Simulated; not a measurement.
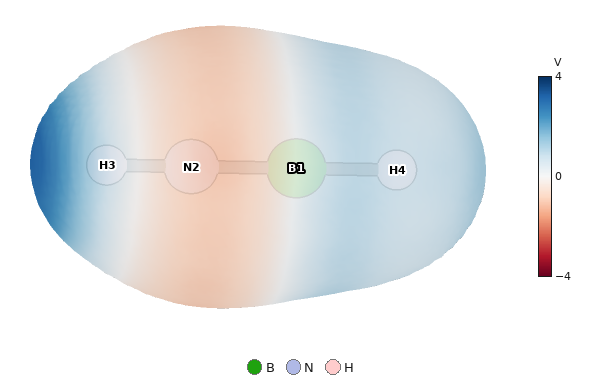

Figure. BH₂N (SMILES B=N). The molecular electrostatic potential painted on the density surface at 0.004 e/bohr³, seen at a tilt; red is negative and blue positive.

Geometry: PBE0-D3(BJ)/def2-SVP.

Theory: isolated molecule in a Gaussian basis; Kohn-Sham density functional theory, functional PBE0.

Where is the surface potential most negative and most positive?

Answer. The most negative region (about −1.0 V) lies over N2, the most positive (about +3.1 V) over H3. N2 is a likely acceptor of a hydrogen bond.

How polar is the molecule by this calculation?

Answer. Its dipole moment is 0.07 D.

Time and hardware: the run behind this (4 atoms in its input) needed 1.2 s (wall time) on one thread of Intel Xeon Platinum 8259CL (Skylake/Cascade Lake). The host was shared with other jobs. The program was a development build.
